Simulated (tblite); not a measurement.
**C4H10GeN2: saddle-point search**

System: C4H10GeN2, SMILES CN(C)[CH2][GeH2][C]#N.
Method: GFN2-xTB saddle search (eigenvector following) and harmonic vibrations, gas phase (tblite 0.8.0).

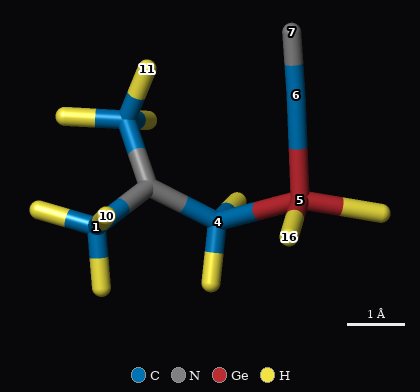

Fig. 1: The structure as given in the input (stick view, seen at a tilt; atoms are numbered from 1 in the order of the input). Sticks mark near contacts. Bond lengths as drawn: C–Ge 1.91 to 2.04 Å, C–H 1.09 to 1.10 Å, C–N 1.15 to 1.43 Å and Ge–H 1.51 Å.

**The input**
```
{"job": {"xc": "GFN2-xTB", "basis": "xTB", "kind": "saddle"}, "charge": 0, "multiplicity": 1}
C     -1.534353    -0.598796     0.966805
N     -0.788963     0.096137    -0.041285
C     -1.043651     1.480050    -0.322475
C      0.007187    -0.657734    -0.936781
Ge     1.902040    -0.941273    -0.245401
C      2.525103     0.720340     0.464066
N      2.864233     1.728689     0.890292
H     -1.825346    -1.591800     0.610658
H     -2.439552    -0.046198     1.218082
H     -0.947726    -0.726972     1.887698
H     -0.275975     2.130399     0.116896
H     -2.009590     1.773958     0.086884
H     -1.060885     1.657787    -1.401511
H      0.083128    -0.144772    -1.898780
H     -0.433743    -1.644254    -1.117942
H      1.998142    -1.869326     0.935882
H      2.979951    -1.366234    -1.213089
```

The first line tells a small driver script what to run in tblite; the rest is the geometry in Å.

Launch command:
```bash
OMP_NUM_THREADS=1 python <driver script> task.json out
```

**Log**
```
step      E/eV     max force
  0    -581.06235   0.2824
  1    -581.08376   0.2887
  2    -581.11526   0.3178
  3    -581.17034   0.3023
  4    -581.21690   0.5017
  5    -581.19182   0.2649
  6    -581.22887   0.2432
  7    -581.28982   0.2600
  8    -581.32818   0.2372
  9    -581.37000   0.2386
 10    -581.38827   0.3812
 11    -581.39735   0.2203
 12    -581.39489   0.2394
 13    -581.38677   0.2265
 14    -581.37251   0.3714
 15    -581.36333   0.3034
 16    -581.38385   0.3226
 17    -581.39401   0.3002
 18    -581.39773   0.2851
 19    -581.39763   0.4102
 20    -581.39364   0.4291
 21    -581.39654   0.3028
 22    -581.40689   0.1484
 23    -581.41333   0.3902
 24    -581.41162   0.2527
 25    -581.40877   0.1067
 26    -581.41120   0.0716
 27    -581.41416   0.0573
 28    -581.41785   0.0633
 29    -581.42119   0.0593
 30    -581.42529   0.0464
 31    -581.42812   0.0488
 32    -581.42798   0.0797
 33    -581.42690   0.0991
 34    -581.42328   0.1730
 35    -581.42606   0.0437
 36    -581.42555   0.0127
 37    -581.42361   0.0696
 38    -581.42518   0.0070
 39    -581.42465   0.0104
 40    -581.42359   0.0245
 41    -581.42257   0.0157
 42    -581.42116   0.0495
 43    -581.42201   0.0082
 44    -581.42124   0.0162
 45    -581.42051   0.0162
 46    -581.41982   0.0095
 47    -581.41892   0.0281
 48    -581.41945   0.0054
 49    -581.41896   0.0095
 50    -581.41850   0.0098
 51    -581.41807   0.0061
 52    -581.41753   0.0168
 53    -581.41706   0.0173
 54    -581.41667   0.0181
 55    -581.41636   0.0167
 56    -581.41607   0.0181
 57    -581.41594   0.0331
 58    -581.41596   0.0071
 59    -581.41596   0.0010
lowest wavenumbers (cm-1): -38.3 82.3 107.9 164.8 222.1 233.5
```

**Trajectory as extended XYZ (Å, eV, eV/Å), 12 frames, from step=0 to step=59**
```
17
Properties=species:S:1:pos:R:3:forces:R:3 step=0 energy=-581.06235
C    -1.5344   -0.5988    0.9668    0.0630   0.0050   0.0590
N    -0.7890    0.0961   -0.0413   -0.2170  -0.0520  -0.1730
C    -1.0437    1.4800   -0.3225    0.0610   0.0400   0.0550
C     0.0072   -0.6577   -0.9368    0.0850   0.0110   0.0490
Ge    1.9020   -0.9413   -0.2454   -0.0260  -0.0020   0.0030
C     2.5251    0.7203    0.4641    0.0160   0.0160   0.0140
N     2.8642    1.7287    0.8903    0.0110   0.0150  -0.0020
H    -1.8253   -1.5918    0.6107   -0.0150  -0.0090  -0.0010
H    -2.4396   -0.0462    1.2181    0.0110   0.0090  -0.0040
H    -0.9477   -0.7270    1.8877    0.0000  -0.0140   0.0080
H    -0.2760    2.1304    0.1169    0.0200   0.0110  -0.0070
H    -2.0096    1.7740    0.0869   -0.0140  -0.0030   0.0130
H    -1.0609    1.6578   -1.4015   -0.0110   0.0010  -0.0050
H     0.0831   -0.1448   -1.8988   -0.0040  -0.0010  -0.0050
H    -0.4337   -1.6443   -1.1179    0.0080  -0.0040  -0.0090
H     1.9981   -1.8693    0.9359    0.0090  -0.0110   0.0110
H     2.9800   -1.3662   -1.2131    0.0010  -0.0120  -0.0040
17
Properties=species:S:1:pos:R:3:forces:R:3 step=5 energy=-581.19182
C    -1.5343   -0.6136    0.9478    0.0090   0.0150  -0.0670
N    -0.9968    0.0566   -0.2043   -0.0880  -0.1480  -0.1310
C    -1.1101    1.4867   -0.3112    0.0020  -0.0840  -0.0190
C     0.0126   -0.6100   -0.9423   -0.1110   0.0080  -0.0020
Ge    1.8836   -0.9323   -0.1681   -0.0910   0.0910   0.0600
C     2.6580    0.7059    0.4476    0.0380   0.1250   0.0690
N     3.0421    1.7265    0.8046   -0.0170  -0.1090  -0.0370
H    -1.7298   -1.6546    0.6692    0.0240   0.0620   0.1000
H    -2.4858   -0.1428    1.2009    0.0580  -0.0510   0.0800
H    -0.8911   -0.6135    1.8485    0.0560   0.1170  -0.2310
H    -0.3152    2.0729    0.1753    0.0580  -0.2110   0.0490
H    -2.0666    1.7816    0.1186    0.0200   0.0570   0.0210
H    -1.1238    1.7409   -1.3746    0.0470   0.0910   0.0520
H     0.1722   -0.0672   -1.8792    0.0090  -0.0420   0.0220
H    -0.3592   -1.6115   -1.1990    0.0890   0.0210  -0.0180
H     1.9554   -1.8496    1.0257    0.0020   0.0080   0.0380
H     2.8887   -1.4759   -1.1594   -0.1040   0.0520   0.0170
17
Properties=species:S:1:pos:R:3:forces:R:3 step=10 energy=-581.38827
C    -1.4907   -0.6266    0.8976   -0.0840   0.0520   0.1480
N    -1.1399   -0.0108   -0.3568   -0.1230   0.0530   0.0530
C    -1.0538    1.4298   -0.3020    0.0960   0.0470  -0.0540
C    -0.0468   -0.6473   -1.0030    0.0040  -0.0260  -0.0150
Ge    1.7540   -0.8710   -0.0770   -0.0150   0.0280  -0.0080
C     2.5211    0.7969    0.4674   -0.0180  -0.0280  -0.0030
N     2.9276    1.8261    0.7644    0.0310   0.0520   0.0340
H    -1.8370   -1.6468    0.6964    0.1080   0.1290   0.1150
H    -2.3080   -0.0633    1.3712    0.2750  -0.2100  -0.1600
H    -0.6289   -0.6686    1.6061   -0.2290   0.0510  -0.2040
H    -0.2186    1.8023    0.3194   -0.0750  -0.1240  -0.0460
H    -1.9926    1.8145    0.0966    0.0670   0.0320   0.0110
H    -0.9290    1.8159   -1.3187    0.0120  -0.0500   0.1540
H     0.1785   -0.1109   -1.9280   -0.0210  -0.0210  -0.0400
H    -0.3461   -1.6640   -1.2783    0.0020  -0.0250   0.0040
H     1.8776   -1.7664    1.1318   -0.0300   0.0240   0.0050
H     2.7326   -1.4098   -1.0872   -0.0010   0.0170   0.0070
17
Properties=species:S:1:pos:R:3:forces:R:3 step=16 energy=-581.38385
C    -1.4801   -0.6246    0.8970   -0.0100  -0.0290  -0.0430
N    -1.1559   -0.0254   -0.3753    0.0000  -0.0050   0.0000
C    -1.0055    1.4108   -0.3233    0.0070  -0.0100   0.0210
C    -0.0752   -0.6847   -1.0250   -0.0200  -0.0240  -0.0500
Ge    1.7384   -0.8378   -0.0935   -0.0050   0.0370  -0.0010
C     2.4266    0.8425    0.5266    0.0830   0.2750   0.0750
N     2.7913    1.8747    0.8752   -0.0840  -0.3010  -0.0800
H    -2.0081   -1.5658    0.7275    0.0780  -0.0010   0.0050
H    -2.1247    0.0387    1.4668   -0.0660  -0.0030  -0.0070
H    -0.5759   -0.8321    1.4968   -0.0060   0.0720   0.0190
H    -0.1309    1.7309    0.2648    0.0020  -0.0360   0.0110
H    -1.9040    1.8453    0.1136    0.0370  -0.0010  -0.0010
H    -0.9013    1.7905   -1.3397    0.0300   0.0030   0.0180
H     0.1269   -0.1859   -1.9785   -0.0280  -0.0500   0.0320
H    -0.3688   -1.7167   -1.2490    0.0100   0.0380   0.0230
H     1.8795   -1.7510    1.1029   -0.0180   0.0160  -0.0160
H     2.7675   -1.3093   -1.0867   -0.0100   0.0190  -0.0060
17
Properties=species:S:1:pos:R:3:forces:R:3 step=21 energy=-581.39654
C    -1.4916   -0.5465    0.9352    0.0070   0.0060   0.0060
N    -1.1744   -0.0403   -0.3784    0.0070   0.0050  -0.0060
C    -0.9018    1.3783   -0.3747   -0.0120   0.0190  -0.0130
C    -0.1458   -0.7935   -1.0101   -0.0030  -0.0020  -0.0230
Ge    1.7423   -0.7720   -0.2147    0.0300  -0.0150  -0.0030
C     2.2811    0.8322    0.6954    0.0790   0.2040   0.1360
N     2.5891    1.7876    1.2542   -0.0700  -0.2530  -0.1510
H    -1.9997   -1.5069    0.8382    0.0550  -0.0110   0.0080
H    -2.1526    0.1497    1.4476   -0.0180  -0.0320  -0.0240
H    -0.5827   -0.6850    1.5502   -0.0050   0.0510   0.0040
H    -0.0580    1.6366    0.2849   -0.0220   0.0060  -0.0190
H    -1.7888    1.9142   -0.0378    0.0250  -0.0150  -0.0030
H    -0.6629    1.7011   -1.3888   -0.0240  -0.0110   0.0400
H    -0.0397   -0.4545   -2.0448   -0.0010   0.0020   0.0300
H    -0.4395   -1.8474   -1.0377    0.0080   0.0370  -0.0100
H     2.0564   -1.8523    0.7963   -0.0190   0.0190  -0.0180
H     2.7686   -0.9014   -1.3150   -0.0380  -0.0080   0.0470
17
Properties=species:S:1:pos:R:3:forces:R:3 step=26 energy=-581.41120
C    -1.4662   -0.5243    0.9468   -0.0020  -0.0130   0.0300
N    -1.1764   -0.0383   -0.3793    0.0030  -0.0020   0.0080
C    -0.9115    1.3816   -0.3948   -0.0080  -0.0010  -0.0030
C    -0.1508   -0.7937   -1.0139    0.0020   0.0050  -0.0050
Ge    1.7357   -0.7847   -0.2207    0.0110  -0.0040   0.0070
C     2.2674    0.7908    0.7397    0.0060  -0.0080  -0.0160
N     2.5699    1.7352    1.3153    0.0060  -0.0170   0.0040
H    -1.8838   -1.5309    0.8785    0.0550   0.0430   0.0160
H    -2.1965    0.1288    1.4232    0.0190  -0.0510  -0.0240
H    -0.5559   -0.5575    1.5782   -0.0460   0.0330  -0.0270
H    -0.0606    1.6511    0.2501    0.0000   0.0050  -0.0070
H    -1.7951    1.9159   -0.0497   -0.0060  -0.0020   0.0070
H    -0.6894    1.6950   -1.4140   -0.0170   0.0030  -0.0020
H    -0.0470   -0.4545   -2.0476    0.0040   0.0110   0.0030
H    -0.4489   -1.8457   -1.0422    0.0010   0.0090  -0.0110
H     2.0477   -1.8968    0.7523   -0.0170   0.0030   0.0000
H     2.7615   -0.8720   -1.3219   -0.0100  -0.0130   0.0210
17
Properties=species:S:1:pos:R:3:forces:R:3 step=32 energy=-581.42798
C    -1.3600   -0.4731    0.9788    0.0090  -0.0010  -0.0090
N    -1.1753   -0.0351   -0.3824    0.0070   0.0080   0.0150
C    -0.9773    1.3936   -0.4682    0.0120   0.0110  -0.0060
C    -0.1503   -0.7709   -1.0440    0.0010  -0.0020   0.0000
Ge    1.7163   -0.8253   -0.2166    0.0060   0.0050   0.0070
C     2.2331    0.6827    0.8523    0.0190   0.0540   0.0330
N     2.5114    1.5832    1.5061   -0.0160  -0.0600  -0.0500
H    -1.5888   -1.5391    0.9877    0.0070   0.0170  -0.0070
H    -2.1904    0.0692    1.4271    0.0000  -0.0030   0.0000
H    -0.4528   -0.3001    1.5898   -0.0220  -0.0020  -0.0140
H    -0.0571    1.7172    0.0482   -0.0390  -0.0120  -0.0220
H    -1.8289    1.8996   -0.0154    0.0230  -0.0040  -0.0070
H    -0.9137    1.6868   -1.5171   -0.0050  -0.0160   0.0540
H    -0.0392   -0.3905   -2.0619    0.0020   0.0010   0.0020
H    -0.4576   -1.8186   -1.1183    0.0020   0.0030  -0.0020
H     1.9464   -1.9935    0.7107   -0.0030   0.0070   0.0010
H     2.7842   -0.8860   -1.2769   -0.0020  -0.0060   0.0050
17
Properties=species:S:1:pos:R:3:forces:R:3 step=37 energy=-581.42361
C    -1.3545   -0.4410    0.9954   -0.0020  -0.0020  -0.0010
N    -1.1738   -0.0367   -0.3765    0.0000   0.0000  -0.0020
C    -0.9633    1.3870   -0.4986   -0.0020  -0.0070   0.0010
C    -0.1633   -0.7975   -1.0309   -0.0010  -0.0030  -0.0050
Ge    1.7261   -0.8121   -0.2472    0.0130  -0.0020   0.0030
C     2.1914    0.6404    0.9182    0.0160   0.0410   0.0310
N     2.4392    1.5053    1.6299   -0.0120  -0.0490  -0.0480
H    -1.5940   -1.5037    1.0294    0.0020   0.0040  -0.0020
H    -2.1772    0.1198    1.4352    0.0030  -0.0050  -0.0040
H    -0.4439   -0.2632    1.5975   -0.0030  -0.0010  -0.0010
H    -0.0353    1.7131   -0.0014    0.0070   0.0020   0.0050
H    -1.8028    1.9136   -0.0488   -0.0060   0.0010   0.0050
H    -0.9087    1.6531   -1.5534   -0.0020   0.0010  -0.0040
H    -0.0752   -0.4566   -2.0652    0.0010   0.0000   0.0100
H    -0.4713   -1.8473   -1.0572    0.0040   0.0110  -0.0020
H     2.0260   -2.0279    0.5964   -0.0050   0.0160  -0.0040
H     2.7807   -0.7463   -1.3227   -0.0130  -0.0060   0.0170
17
Properties=species:S:1:pos:R:3:forces:R:3 step=42 energy=-581.42116
C    -1.3512   -0.4222    1.0044    0.0000  -0.0020  -0.0020
N    -1.1732   -0.0378   -0.3739    0.0010   0.0010   0.0000
C    -0.9566    1.3827   -0.5176   -0.0010  -0.0010   0.0010
C    -0.1697   -0.8120   -1.0226   -0.0010  -0.0010  -0.0030
Ge    1.7308   -0.8035   -0.2629    0.0100  -0.0010   0.0030
C     2.1697    0.6117    0.9574    0.0110   0.0290   0.0220
N     2.4021    1.4545    1.6997   -0.0080  -0.0330  -0.0360
H    -1.5945   -1.4833    1.0537    0.0010   0.0010  -0.0020
H    -2.1711    0.1474    1.4379    0.0000  -0.0030  -0.0010
H    -0.4393   -0.2393    1.6021   -0.0010  -0.0020  -0.0010
H    -0.0200    1.7100   -0.0364   -0.0010  -0.0010   0.0020
H    -1.7872    1.9204   -0.0642    0.0000  -0.0010   0.0010
H    -0.9138    1.6341   -1.5768   -0.0010   0.0010   0.0040
H    -0.0938   -0.4935   -2.0649    0.0010   0.0010   0.0060
H    -0.4769   -1.8620   -1.0222    0.0020   0.0070  -0.0020
H     2.0706   -2.0431    0.5285   -0.0050   0.0110  -0.0010
H     2.7741   -0.6641   -1.3422   -0.0090  -0.0070   0.0120
17
Properties=species:S:1:pos:R:3:forces:R:3 step=48 energy=-581.41945
C    -1.3530   -0.4083    1.0106    0.0000  -0.0010  -0.0010
N    -1.1731   -0.0389   -0.3717    0.0000   0.0000   0.0000
C    -0.9496    1.3787   -0.5304   -0.0010   0.0000   0.0010
C    -0.1746   -0.8244   -1.0138    0.0000   0.0010  -0.0010
Ge    1.7352   -0.7944   -0.2759    0.0000  -0.0010   0.0010
C     2.1567    0.5897    0.9844    0.0020   0.0030  -0.0010
N     2.3797    1.4150    1.7485    0.0010   0.0010  -0.0050
H    -1.6026   -1.4673    1.0705    0.0000  -0.0010  -0.0010
H    -2.1699    0.1703    1.4377    0.0000  -0.0020   0.0000
H    -0.4407   -0.2245    1.6068    0.0000  -0.0010   0.0000
H    -0.0111    1.7061   -0.0528   -0.0010   0.0000   0.0010
H    -1.7773    1.9254   -0.0825   -0.0010   0.0000   0.0010
H    -0.9056    1.6186   -1.5922    0.0000   0.0010   0.0010
H    -0.1088   -0.5262   -2.0627    0.0010   0.0020   0.0000
H    -0.4800   -1.8742   -0.9898    0.0000   0.0010  -0.0020
H     2.1105   -2.0496    0.4717   -0.0030   0.0010   0.0040
H     2.7643   -0.5960   -1.3585    0.0000  -0.0050   0.0020
17
Properties=species:S:1:pos:R:3:forces:R:3 step=53 energy=-581.41706
C    -1.3557   -0.3826    1.0215    0.0000  -0.0010  -0.0010
N    -1.1729   -0.0410   -0.3679    0.0000   0.0000   0.0000
C    -0.9379    1.3709   -0.5544   -0.0010   0.0000   0.0000
C    -0.1826   -0.8463   -0.9975    0.0000  -0.0010  -0.0020
Ge    1.7423   -0.7774   -0.2986    0.0040  -0.0010   0.0010
C     2.1342    0.5470    1.0338    0.0040   0.0090   0.0070
N     2.3412    1.3397    1.8362   -0.0020  -0.0100  -0.0140
H    -1.6154   -1.4378    1.1013    0.0000   0.0000  -0.0010
H    -2.1677    0.2112    1.4368    0.0000  -0.0010   0.0000
H    -0.4428   -0.1959    1.6149    0.0000  -0.0010   0.0000
H     0.0048    1.6991   -0.0844   -0.0010   0.0000   0.0010
H    -1.7596    1.9339   -0.1157    0.0000  -0.0010   0.0000
H    -0.8932    1.5899   -1.6208    0.0000   0.0000   0.0020
H    -0.1348   -0.5852   -2.0574    0.0010   0.0010   0.0030
H    -0.4843   -1.8951   -0.9310    0.0010   0.0030  -0.0020
H     2.1810   -2.0582    0.3668   -0.0030   0.0060   0.0000
H     2.7436   -0.4721   -1.3837   -0.0040  -0.0040   0.0060
17
Properties=species:S:1:pos:R:3:forces:R:3 step=59 energy=-581.41596
C    -1.3621   -0.3515    1.0329    0.0000   0.0000   0.0000
N    -1.1735   -0.0442   -0.3642    0.0000   0.0000   0.0000
C    -0.9249    1.3602   -0.5834    0.0000   0.0000   0.0000
C    -0.1901   -0.8720   -0.9748    0.0000   0.0000   0.0000
Ge    1.7496   -0.7532   -0.3239    0.0000   0.0000   0.0000
C     2.1156    0.4903    1.0908    0.0000   0.0000  -0.0010
N     2.3090    1.2403    1.9363    0.0000   0.0000   0.0010
H    -1.6318   -1.4020    1.1366    0.0000   0.0000   0.0000
H    -2.1705    0.2589    1.4311    0.0000   0.0000   0.0000
H    -0.4503   -0.1588    1.6247    0.0000   0.0000   0.0000
H     0.0217    1.6890   -0.1203    0.0000   0.0000   0.0000
H    -1.7405    1.9420   -0.1583    0.0000   0.0000   0.0000
H    -0.8768    1.5537   -1.6546    0.0000   0.0000   0.0000
H    -0.1626   -0.6578   -2.0461    0.0000   0.0000   0.0000
H    -0.4845   -1.9178   -0.8566    0.0000   0.0000   0.0000
H     2.2639   -2.0557    0.2347    0.0000   0.0000   0.0000
H     2.7079   -0.3212   -1.4048    0.0000   0.0000   0.0000
```

**Key numbers**

```json
{"quantity": "outcome", "value": "converged"}
{"quantity": "total energy", "value": "−581.4160 eV"}
{"quantity": "point group", "value": "Cs"}
{"quantity": "hardware", "value": "1 CPU thread, shared host"}
{"quantity": "wall time", "value": "12 s"}
{"quantity": "peak memory", "value": "0.2 GiB"}
```

Hardware used: one thread of AMD EPYC 7B13. The machine was shared with other jobs.
